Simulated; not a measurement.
**CH4AlF: molecular dynamics (part 1 of 2)**

- system: CH4AlF
- method: UKS PBE/6-31G

It belongs to a series of runs on one base structure; here: dynamics from the start. Figures and captions count atoms from 1; the log counts them from 0 in places.

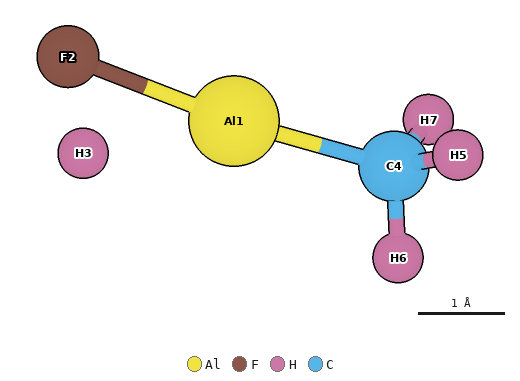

*The starting structure (ball-and-stick view, seen at a tilt; atoms are numbered from 1 in the order of the input). Sticks mark near contacts.*

## Input file
```yaml
crystal:
  periodic: [false, false, false]
  atoms:
    - { symbol: Al, position_ang: [-0.3928, -0.6425, -0.255] }
    - { symbol: F, position_ang: [-1.4562, -2.3007, -1.0351] }
    - { symbol: H, position_ang: [-0.2911, -2.2832, -1.387] }
    - { symbol: C, position_ang: [0.394, 1.0429, 0.5442] }
    - { symbol: H, position_ang: [0.9551, 0.8426, 1.4668] }
    - { symbol: H, position_ang: [1.1173, 1.5062, -0.1375] }
    - { symbol: H, position_ang: [-0.3264, 1.8348, 0.8037] }
magnetization:
  spin_polarized: true
basis:
  gaussian: { orbitals: "6-31G" }
hamiltonian:
  xc: pbe
md:
  timestep: 0.5
  n_steps: 150
  ensemble: nve
  temperature: 1000.0
  initial_velocities: maxwell_boltzmann
  seed: 908495
```

Hardware: 1 thread of Arm Neoverse V1, 24 GiB of memory available, shared host.

Launched with:
```bash
dft run input.yaml --threads 1 --pin off --max-ram 2048MiB --backend cpu --events-out ev --progress --plain --runs-dir out
```

## The program's output
```
Engine: dft, aarch64-unknown-linux-gnu
Functional definition: PBE
  parameter kappa = 0.804
  parameter beta = 0.06672455060314922
  exchange = pbe_x(kappa = kappa, mu = beta*pi^2/3)
  correlation = pbe_c(beta = beta)
512 factors; integrals over basis functions are off by at most 1.8e-4 eV
mean field evaluation 1: about -10395.7524 eV, gradient 4.3e1 eV
mean field evaluation 2: about -10364.0195 eV, gradient 8.5e1 eV
mean field evaluation 4: about -10403.0206 eV, gradient 1.6e1 eV
mean field evaluation 8: about -10404.4532 eV, gradient 2.6e-1 eV
mean field evaluation 16: about -10404.4541 eV, gradient 8.6e-5 eV
mean field evaluation 32: about -10403.6465 eV, gradient 6.6e0 eV
mean field -10404.45408850 eV, -382.3566353601 hartree, gradient 2.7e-5 eV, S^2 0.000000; 4 other end points of the search recorded, 0 dependent functions left out
the calculation of the forces begins
reference -10404.45412643 eV, -382.3566367540 hartree; 16, 16 occupied and 23, 23 virtual orbitals, 512 factors
md step     0: t =     0.00 fs  T =  1000.0 K  F+E_penalty+E_count = -10404.45408850 eV  E_kin = 0.646300 eV  conserved = -10403.80778851 eV  (81 SCF iters)
these checks for a lower state are left out or cut short: starts, cluster_reference, orbital_swaps, neighbouring_geometries, increment
512 factors; integrals over basis functions are off by at most 1.9e-4 eV
mean field -10404.43434093 eV, -382.3559096503 hartree, gradient 1.7e-5 eV, S^2 0.000000; 0 other end points of the search recorded, 0 dependent functions left out
the calculation of the forces begins
reference -10404.43437882 eV, -382.3559110427 hartree; 16, 16 occupied and 23, 23 virtual orbitals, 512 factors
md step     1: t =     0.50 fs  T =   971.4 K  F+E_penalty+E_count = -10404.43434093 eV  E_kin = 0.627805 eV  conserved = -10403.80653609 eV  (29 SCF iters)
[... from here on the SCF iterations and repeated set-up lines of each step are left out, up to the last step ...]
md step     2: t =     1.00 fs  T =   877.2 K  F+E_penalty+E_count = -10404.37175830 eV  E_kin = 0.566925 eV  conserved = -10403.80483282 eV  (28 SCF iters)
md step     3: t =     1.50 fs  T =   753.8 K  F+E_penalty+E_count = -10404.29043260 eV  E_kin = 0.487168 eV  conserved = -10403.80326503 eV  (28 SCF iters)
md step     4: t =     2.00 fs  T =   636.7 K  F+E_penalty+E_count = -10404.21362940 eV  E_kin = 0.411487 eV  conserved = -10403.80214277 eV  (28 SCF iters)
md step     5: t =     2.50 fs  T =   552.2 K  F+E_penalty+E_count = -10404.15847976 eV  E_kin = 0.356917 eV  conserved = -10403.80156249 eV  (28 SCF iters)
md step     6: t =     3.00 fs  T =   514.7 K  F+E_penalty+E_count = -10404.13409436 eV  E_kin = 0.332646 eV  conserved = -10403.80144845 eV  (28 SCF iters)
md step     7: t =     3.50 fs  T =   527.3 K  F+E_penalty+E_count = -10404.14243028 eV  E_kin = 0.340803 eV  conserved = -10403.80162694 eV  (28 SCF iters)
md step     8: t =     4.00 fs  T =   586.2 K  F+E_penalty+E_count = -10404.18076628 eV  E_kin = 0.378834 eV  conserved = -10403.80193191 eV  (27 SCF iters)
md step     9: t =     4.50 fs  T =   683.7 K  F+E_penalty+E_count = -10404.24417844 eV  E_kin = 0.441886 eV  conserved = -10403.80229204 eV  (27 SCF iters)
md step    10: t =     5.00 fs  T =   810.7 K  F+E_penalty+E_count = -10404.32672132 eV  E_kin = 0.523973 eV  conserved = -10403.80274832 eV  (27 SCF iters)
md step    11: t =     5.50 fs  T =   955.6 K  F+E_penalty+E_count = -10404.42100837 eV  E_kin = 0.617598 eV  conserved = -10403.80341001 eV  (27 SCF iters)
md step    12: t =     6.00 fs  T =  1102.4 K  F+E_penalty+E_count = -10404.51684687 eV  E_kin = 0.712479 eV  conserved = -10403.80436824 eV  (27 SCF iters)
md step    13: t =     6.50 fs  T =  1229.6 K  F+E_penalty+E_count = -10404.60028033 eV  E_kin = 0.794714 eV  conserved = -10403.80556593 eV  (27 SCF iters)
md step    14: t =     7.00 fs  T =  1312.7 K  F+E_penalty+E_count = -10404.65501858 eV  E_kin = 0.848388 eV  conserved = -10403.80663093 eV  (27 SCF iters)
md step    15: t =     7.50 fs  T =  1333.4 K  F+E_penalty+E_count = -10404.66856028 eV  E_kin = 0.861764 eV  conserved = -10403.80679642 eV  (26 SCF iters)
md step    16: t =     8.00 fs  T =  1297.1 K  F+E_penalty+E_count = -10404.64354462 eV  E_kin = 0.838290 eV  conserved = -10403.80525453 eV  (26 SCF iters)
md step    17: t =     8.50 fs  T =  1247.1 K  F+E_penalty+E_count = -10404.60821881 eV  E_kin = 0.806014 eV  conserved = -10403.80220495 eV  (26 SCF iters)
md step    18: t =     9.00 fs  T =  1255.5 K  F+E_penalty+E_count = -10404.61109687 eV  E_kin = 0.811445 eV  conserved = -10403.79965179 eV  (26 SCF iters)
md step    19: t =     9.50 fs  T =  1378.5 K  F+E_penalty+E_count = -10404.69085389 eV  E_kin = 0.890901 eV  conserved = -10403.79995269 eV  (25 SCF iters)
md step    20: t =    10.00 fs  T =  1609.7 K  F+E_penalty+E_count = -10404.84333522 eV  E_kin = 1.040332 eV  conserved = -10403.80300342 eV  (26 SCF iters)
md step    21: t =    10.50 fs  T =  1882.8 K  F+E_penalty+E_count = -10405.02315653 eV  E_kin = 1.216866 eV  conserved = -10403.80629085 eV  (26 SCF iters)
md step    22: t =    11.00 fs  T =  2121.9 K  F+E_penalty+E_count = -10405.17914309 eV  E_kin = 1.371398 eV  conserved = -10403.80774540 eV  (25 SCF iters)
md step    23: t =    11.50 fs  T =  2287.3 K  F+E_penalty+E_count = -10405.28548612 eV  E_kin = 1.478314 eV  conserved = -10403.80717255 eV  (25 SCF iters)
md step    24: t =    12.00 fs  T =  2385.0 K  F+E_penalty+E_count = -10405.34690526 eV  E_kin = 1.541424 eV  conserved = -10403.80548113 eV  (24 SCF iters)
md step    25: t =    12.50 fs  T =  2448.9 K  F+E_penalty+E_count = -10405.38642324 eV  E_kin = 1.582736 eV  conserved = -10403.80368767 eV  (24 SCF iters)
md step    26: t =    13.00 fs  T =  2518.4 K  F+E_penalty+E_count = -10405.43015411 eV  E_kin = 1.627664 eV  conserved = -10403.80248987 eV  (24 SCF iters)
md step    27: t =    13.50 fs  T =  2621.3 K  F+E_penalty+E_count = -10405.49631832 eV  E_kin = 1.694158 eV  conserved = -10403.80216062 eV  (25 SCF iters)
md step    28: t =    14.00 fs  T =  2766.6 K  F+E_penalty+E_count = -10405.59062236 eV  E_kin = 1.788054 eV  conserved = -10403.80256840 eV  (25 SCF iters)
md step    29: t =    14.50 fs  T =  2946.7 K  F+E_penalty+E_count = -10405.70780876 eV  E_kin = 1.904477 eV  conserved = -10403.80333145 eV  (25 SCF iters)
md step    30: t =    15.00 fs  T =  3145.5 K  F+E_penalty+E_count = -10405.83702235 eV  E_kin = 2.032943 eV  conserved = -10403.80407913 eV  (25 SCF iters)
md step    31: t =    15.50 fs  T =  3346.1 K  F+E_penalty+E_count = -10405.96724426 eV  E_kin = 2.162616 eV  conserved = -10403.80462846 eV  (25 SCF iters)
md step    32: t =    16.00 fs  T =  3535.7 K  F+E_penalty+E_count = -10406.09011408 eV  E_kin = 2.285108 eV  conserved = -10403.80500603 eV  (25 SCF iters)
md step    33: t =    16.50 fs  T =  3704.7 K  F+E_penalty+E_count = -10406.19970281 eV  E_kin = 2.394337 eV  conserved = -10403.80536630 eV  (25 SCF iters)
md step    34: t =    17.00 fs  T =  3844.3 K  F+E_penalty+E_count = -10406.29041771 eV  E_kin = 2.484544 eV  conserved = -10403.80587371 eV  (25 SCF iters)
md step    35: t =    17.50 fs  T =  3942.7 K  F+E_penalty+E_count = -10406.35478793 eV  E_kin = 2.548194 eV  conserved = -10403.80659371 eV  (25 SCF iters)
md step    36: t =    18.00 fs  T =  3985.0 K  F+E_penalty+E_count = -10406.38286354 eV  E_kin = 2.575493 eV  conserved = -10403.80737050 eV  (25 SCF iters)
md step    37: t =    18.50 fs  T =  3956.8 K  F+E_penalty+E_count = -10406.36501928 eV  E_kin = 2.557292 eV  conserved = -10403.80772771 eV  (25 SCF iters)
md step    38: t =    19.00 fs  T =  3856.3 K  F+E_penalty+E_count = -10406.29930801 eV  E_kin = 2.492333 eV  conserved = -10403.80697537 eV  (25 SCF iters)
md step    39: t =    19.50 fs  T =  3707.7 K  F+E_penalty+E_count = -10406.20110353 eV  E_kin = 2.396304 eV  conserved = -10403.80479974 eV  (25 SCF iters)
md step    40: t =    20.00 fs  T =  3564.8 K  F+E_penalty+E_count = -10406.10606589 eV  E_kin = 2.303942 eV  conserved = -10403.80212343 eV  (25 SCF iters)
md step    41: t =    20.50 fs  T =  3487.8 K  F+E_penalty+E_count = -10406.05512757 eV  E_kin = 2.254177 eV  conserved = -10403.80095063 eV  (26 SCF iters)
md step    42: t =    21.00 fs  T =  3501.8 K  F+E_penalty+E_count = -10406.06560297 eV  E_kin = 2.263200 eV  conserved = -10403.80240289 eV  (26 SCF iters)
md step    43: t =    21.50 fs  T =  3574.9 K  F+E_penalty+E_count = -10406.11575751 eV  E_kin = 2.310487 eV  conserved = -10403.80527054 eV  (26 SCF iters)
md step    44: t =    22.00 fs  T =  3643.1 K  F+E_penalty+E_count = -10406.16191111 eV  E_kin = 2.354559 eV  conserved = -10403.80735207 eV  (26 SCF iters)
md step    45: t =    22.50 fs  T =  3655.7 K  F+E_penalty+E_count = -10406.17023412 eV  E_kin = 2.362666 eV  conserved = -10403.80756786 eV  (26 SCF iters)
md step    46: t =    23.00 fs  T =  3601.4 K  F+E_penalty+E_count = -10406.13387687 eV  E_kin = 2.327558 eV  conserved = -10403.80631912 eV  (27 SCF iters)
md step    47: t =    23.50 fs  T =  3502.8 K  F+E_penalty+E_count = -10406.06850441 eV  E_kin = 2.263862 eV  conserved = -10403.80464221 eV  (26 SCF iters)
md step    48: t =    24.00 fs  T =  3394.8 K  F+E_penalty+E_count = -10405.99746010 eV  E_kin = 2.194065 eV  conserved = -10403.80339471 eV  (27 SCF iters)
md step    49: t =    24.50 fs  T =  3304.8 K  F+E_penalty+E_count = -10405.93876121 eV  E_kin = 2.135879 eV  conserved = -10403.80288216 eV  (26 SCF iters)
md step    50: t =    25.00 fs  T =  3244.8 K  F+E_penalty+E_count = -10405.89999737 eV  E_kin = 2.097093 eV  conserved = -10403.80290413 eV  (27 SCF iters)
md step    51: t =    25.50 fs  T =  3214.8 K  F+E_penalty+E_count = -10405.88077494 eV  E_kin = 2.077700 eV  conserved = -10403.80307536 eV  (26 SCF iters)
md step    52: t =    26.00 fs  T =  3210.7 K  F+E_penalty+E_count = -10405.87818697 eV  E_kin = 2.075051 eV  conserved = -10403.80313615 eV  (27 SCF iters)
md step    53: t =    26.50 fs  T =  3230.2 K  F+E_penalty+E_count = -10405.89074115 eV  E_kin = 2.087688 eV  conserved = -10403.80305354 eV  (27 SCF iters)
md step    54: t =    27.00 fs  T =  3274.2 K  F+E_penalty+E_count = -10405.91904349 eV  E_kin = 2.116092 eV  conserved = -10403.80295187 eV  (25 SCF iters)
md step    55: t =    27.50 fs  T =  3343.8 K  F+E_penalty+E_count = -10405.96408488 eV  E_kin = 2.161080 eV  conserved = -10403.80300456 eV  (25 SCF iters)
md step    56: t =    28.00 fs  T =  3437.0 K  F+E_penalty+E_count = -10406.02470869 eV  E_kin = 2.221348 eV  conserved = -10403.80336043 eV  (25 SCF iters)
md step    57: t =    28.50 fs  T =  3545.3 K  F+E_penalty+E_count = -10406.09544890 eV  E_kin = 2.291352 eV  conserved = -10403.80409707 eV  (26 SCF iters)
md step    58: t =    29.00 fs  T =  3652.2 K  F+E_penalty+E_count = -10406.16556417 eV  E_kin = 2.360405 eV  conserved = -10403.80515887 eV  (26 SCF iters)
md step    59: t =    29.50 fs  T =  3735.1 K  F+E_penalty+E_count = -10406.22025530 eV  E_kin = 2.413995 eV  conserved = -10403.80626047 eV  (26 SCF iters)
md step    60: t =    30.00 fs  T =  3773.1 K  F+E_penalty+E_count = -10406.24539663 eV  E_kin = 2.438572 eV  conserved = -10403.80682452 eV  (26 SCF iters)
md step    61: t =    30.50 fs  T =  3760.0 K  F+E_penalty+E_count = -10406.23625851 eV  E_kin = 2.430073 eV  conserved = -10403.80618554 eV  (27 SCF iters)
md step    62: t =    31.00 fs  T =  3717.0 K  F+E_penalty+E_count = -10406.20657382 eV  E_kin = 2.402305 eV  conserved = -10403.80426885 eV  (26 SCF iters)
md step    63: t =    31.50 fs  T =  3691.3 K  F+E_penalty+E_count = -10406.18796647 eV  E_kin = 2.385662 eV  conserved = -10403.80230476 eV  (26 SCF iters)
md step    64: t =    32.00 fs  T =  3726.9 K  F+E_penalty+E_count = -10406.21091742 eV  E_kin = 2.408698 eV  conserved = -10403.80221948 eV  (25 SCF iters)
md step    65: t =    32.50 fs  T =  3826.2 K  F+E_penalty+E_count = -10406.27743389 eV  E_kin = 2.472860 eV  conserved = -10403.80457405 eV  (26 SCF iters)
md step    66: t =    33.00 fs  T =  3939.1 K  F+E_penalty+E_count = -10406.35358769 eV  E_kin = 2.545834 eV  conserved = -10403.80775410 eV  (25 SCF iters)
md step    67: t =    33.50 fs  T =  3996.3 K  F+E_penalty+E_count = -10406.39250715 eV  E_kin = 2.582812 eV  conserved = -10403.80969563 eV  (25 SCF iters)
md step    68: t =    34.00 fs  T =  3953.4 K  F+E_penalty+E_count = -10406.36469202 eV  E_kin = 2.555095 eV  conserved = -10403.80959712 eV  (25 SCF iters)
md step    69: t =    34.50 fs  T =  3811.3 K  F+E_penalty+E_count = -10406.27115712 eV  E_kin = 2.463248 eV  conserved = -10403.80790953 eV  (25 SCF iters)
md step    70: t =    35.00 fs  T =  3608.7 K  F+E_penalty+E_count = -10406.13782637 eV  E_kin = 2.332314 eV  conserved = -10403.80551259 eV  (24 SCF iters)
md step    71: t =    35.50 fs  T =  3402.9 K  F+E_penalty+E_count = -10406.00239825 eV  E_kin = 2.199266 eV  conserved = -10403.80313195 eV  (24 SCF iters)
md step    72: t =    36.00 fs  T =  3251.5 K  F+E_penalty+E_count = -10405.90263793 eV  E_kin = 2.101419 eV  conserved = -10403.80121915 eV  (24 SCF iters)
md step    73: t =    36.50 fs  T =  3200.6 K  F+E_penalty+E_count = -10405.86862791 eV  E_kin = 2.068533 eV  conserved = -10403.80009534 eV  (25 SCF iters)
md step    74: t =    37.00 fs  T =  3276.2 K  F+E_penalty+E_count = -10405.91745013 eV  E_kin = 2.117410 eV  conserved = -10403.80003977 eV  (24 SCF iters)
md step    75: t =    37.50 fs  T =  3478.4 K  F+E_penalty+E_count = -10406.04922202 eV  E_kin = 2.248106 eV  conserved = -10403.80111643 eV  (23 SCF iters)
md step    76: t =    38.00 fs  T =  3781.0 K  F+E_penalty+E_count = -10406.24664938 eV  E_kin = 2.443670 eV  conserved = -10403.80297915 eV  (23 SCF iters)
md step    77: t =    38.50 fs  T =  4139.5 K  F+E_penalty+E_count = -10406.48034499 eV  E_kin = 2.675327 eV  conserved = -10403.80501750 eV  (24 SCF iters)
md step    78: t =    39.00 fs  T =  4504.2 K  F+E_penalty+E_count = -10406.71778047 eV  E_kin = 2.911048 eV  conserved = -10403.80673247 eV  (24 SCF iters)
md step    79: t =    39.50 fs  T =  4831.8 K  F+E_penalty+E_count = -10406.93076707 eV  E_kin = 3.122814 eV  conserved = -10403.80795280 eV  (24 SCF iters)
md step    80: t =    40.00 fs  T =  5089.9 K  F+E_penalty+E_count = -10407.09836727 eV  E_kin = 3.289591 eV  conserved = -10403.80877593 eV  (24 SCF iters)
md step    81: t =    40.50 fs  T =  5255.9 K  F+E_penalty+E_count = -10407.20615339 eV  E_kin = 3.396860 eV  conserved = -10403.80929358 eV  (24 SCF iters)
md step    82: t =    41.00 fs  T =  5316.6 K  F+E_penalty+E_count = -10407.24547507 eV  E_kin = 3.436109 eV  conserved = -10403.80936623 eV  (25 SCF iters)
md step    83: t =    41.50 fs  T =  5272.1 K  F+E_penalty+E_count = -10407.21594890 eV  E_kin = 3.407366 eV  conserved = -10403.80858314 eV  (24 SCF iters)
md step    84: t =    42.00 fs  T =  5144.1 K  F+E_penalty+E_count = -10407.13126414 eV  E_kin = 3.324631 eV  conserved = -10403.80663279 eV  (25 SCF iters)
md step    85: t =    42.50 fs  T =  4980.0 K  F+E_penalty+E_count = -10407.02258289 eV  E_kin = 3.218579 eV  conserved = -10403.80400400 eV  (24 SCF iters)
md step    86: t =    43.00 fs  T =  4839.4 K  F+E_penalty+E_count = -10406.92990150 eV  E_kin = 3.127701 eV  conserved = -10403.80220095 eV  (24 SCF iters)
md step    87: t =    43.50 fs  T =  4761.3 K  F+E_penalty+E_count = -10406.87975487 eV  E_kin = 3.077208 eV  conserved = -10403.80254698 eV  (23 SCF iters)
md step    88: t =    44.00 fs  T =  4737.7 K  F+E_penalty+E_count = -10406.86660256 eV  E_kin = 3.061961 eV  conserved = -10403.80464184 eV  (25 SCF iters)
md step    89: t =    44.50 fs  T =  4722.0 K  F+E_penalty+E_count = -10406.85852603 eV  E_kin = 3.051804 eV  conserved = -10403.80672160 eV  (24 SCF iters)
md step    90: t =    45.00 fs  T =  4665.1 K  F+E_penalty+E_count = -10406.82244380 eV  E_kin = 3.015035 eV  conserved = -10403.80740885 eV  (25 SCF iters)
md step    91: t =    45.50 fs  T =  4546.3 K  F+E_penalty+E_count = -10406.74486465 eV  E_kin = 2.938267 eV  conserved = -10403.80659774 eV  (25 SCF iters)
md step    92: t =    46.00 fs  T =  4378.3 K  F+E_penalty+E_count = -10406.63472438 eV  E_kin = 2.829675 eV  conserved = -10403.80504969 eV  (24 SCF iters)
md step    93: t =    46.50 fs  T =  4192.0 K  F+E_penalty+E_count = -10406.51293204 eV  E_kin = 2.709270 eV  conserved = -10403.80366216 eV  (25 SCF iters)
md step    94: t =    47.00 fs  T =  4017.1 K  F+E_penalty+E_count = -10406.39923033 eV  E_kin = 2.596283 eV  conserved = -10403.80294720 eV  (26 SCF iters)
md step    95: t =    47.50 fs  T =  3870.5 K  F+E_penalty+E_count = -10406.30434409 eV  E_kin = 2.501477 eV  conserved = -10403.80286667 eV  (25 SCF iters)
md step    96: t =    48.00 fs  T =  3755.2 K  F+E_penalty+E_count = -10406.23003044 eV  E_kin = 2.426988 eV  conserved = -10403.80304242 eV  (26 SCF iters)
md step    97: t =    48.50 fs  T =  3668.7 K  F+E_penalty+E_count = -10406.17419220 eV  E_kin = 2.371071 eV  conserved = -10403.80312140 eV  (26 SCF iters)
md step    98: t =    49.00 fs  T =  3609.7 K  F+E_penalty+E_count = -10406.13592956 eV  E_kin = 2.332946 eV  conserved = -10403.80298384 eV  (27 SCF iters)
md step    99: t =    49.50 fs  T =  3581.4 K  F+E_penalty+E_count = -10406.11738748 eV  E_kin = 2.314663 eV  conserved = -10403.80272419 eV  (26 SCF iters)
md step   100: t =    50.00 fs  T =  3589.6 K  F+E_penalty+E_count = -10406.12248738 eV  E_kin = 2.319961 eV  conserved = -10403.80252627 eV  (26 SCF iters)
md step   101: t =    50.50 fs  T =  3638.7 K  F+E_penalty+E_count = -10406.15425307 eV  E_kin = 2.351692 eV  conserved = -10403.80256128 eV  (25 SCF iters)
md step   102: t =    51.00 fs  T =  3727.9 K  F+E_penalty+E_count = -10406.21228322 eV  E_kin = 2.409352 eV  conserved = -10403.80293113 eV  (27 SCF iters)
md step   103: t =    51.50 fs  T =  3849.1 K  F+E_penalty+E_count = -10406.29130253 eV  E_kin = 2.487673 eV  conserved = -10403.80362912 eV  (24 SCF iters)
md step   104: t =    52.00 fs  T =  3987.3 K  F+E_penalty+E_count = -10406.38146341 eV  E_kin = 2.576978 eV  conserved = -10403.80448555 eV  (26 SCF iters)
md step   105: t =    52.50 fs  T =  4125.1 K  F+E_penalty+E_count = -10406.47115987 eV  E_kin = 2.666033 eV  conserved = -10403.80512701 eV  (25 SCF iters)
md step   106: t =    53.00 fs  T =  4251.3 K  F+E_penalty+E_count = -10406.55270772 eV  E_kin = 2.747630 eV  conserved = -10403.80507723 eV  (25 SCF iters)
md step   107: t =    53.50 fs  T =  4370.8 K  F+E_penalty+E_count = -10406.62900732 eV  E_kin = 2.824855 eV  conserved = -10403.80415271 eV  (26 SCF iters)
md step   108: t =    54.00 fs  T =  4506.1 K  F+E_penalty+E_count = -10406.71526092 eV  E_kin = 2.912266 eV  conserved = -10403.80299456 eV  (26 SCF iters)
md step   109: t =    54.50 fs  T =  4681.8 K  F+E_penalty+E_count = -10406.82879406 eV  E_kin = 3.025830 eV  conserved = -10403.80296427 eV  (24 SCF iters)
md step   110: t =    55.00 fs  T =  4896.7 K  F+E_penalty+E_count = -10406.96966157 eV  E_kin = 3.164763 eV  conserved = -10403.80489907 eV  (24 SCF iters)
md step   111: t =    55.50 fs  T =  5108.2 K  F+E_penalty+E_count = -10407.10944371 eV  E_kin = 3.301416 eV  conserved = -10403.80802772 eV  (23 SCF iters)
md step   112: t =    56.00 fs  T =  5248.2 K  F+E_penalty+E_count = -10407.20252260 eV  E_kin = 3.391923 eV  conserved = -10403.81059983 eV  (24 SCF iters)
md step   113: t =    56.50 fs  T =  5260.4 K  F+E_penalty+E_count = -10407.21118441 eV  E_kin = 3.399774 eV  conserved = -10403.81141056 eV  (24 SCF iters)
md step   114: t =    57.00 fs  T =  5126.3 K  F+E_penalty+E_count = -10407.12356783 eV  E_kin = 3.313124 eV  conserved = -10403.81044426 eV  (23 SCF iters)
md step   115: t =    57.50 fs  T =  4867.6 K  F+E_penalty+E_count = -10406.95440982 eV  E_kin = 3.145901 eV  conserved = -10403.80850854 eV  (23 SCF iters)
```

Time and hardware: the PBE/6-31G dynamics run behind this (7 atoms in its input) needed 4.2 min on one thread of Arm Neoverse V1. The machine was shared with other jobs. The program was a development build.
